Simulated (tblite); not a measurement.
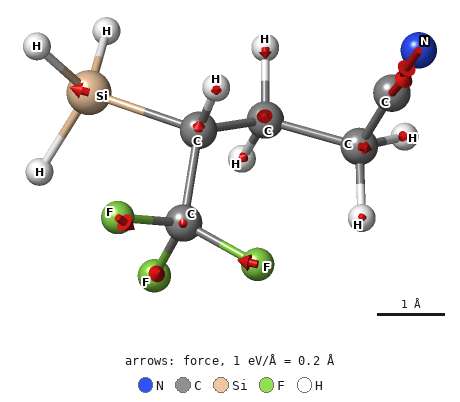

Starting geometry of C5H8F3NSi with the computed forces as red arrows. Style: ball-and-stick. Shown from a free direction.

Theory: tblite, GFN2-xTB geometry optimisation, gas phase. 

Is this structure relaxed? If not, where do the atoms go?

It isn't relaxed: the largest force vector, on the N atom, is 3.77 eV/Å. The final displacements have little in common with the starting forces (cosine between the two patterns 0.10). The energy falls by 49.3 kJ/mol in 138 geometry steps. An H atom moves most after the best rigid fit: 1.07 Å. Largest moves by element: H 1.07 Å, N 0.66 Å, C 0.33 Å, F 0.21 Å, Si 0.21 Å. Among the contacts that change: C–F 1.403 → 1.344 Å, C–Si 1.889 → 1.925 Å, C–F 1.382 → 1.347 Å, C–H 1.126 → 1.093 Å. Among the angles between lasting bonds that change: C–C–Si 105.5° → 111.7°, C–C–F 106.0° → 112.1°, C–Si–H 109.0° → 104.5°. Among other motions, groups turn about C–Si by about 40°, C–C by about 20°. The run took 1.9 s on 1 thread of Arm Neoverse N1 (shared host).
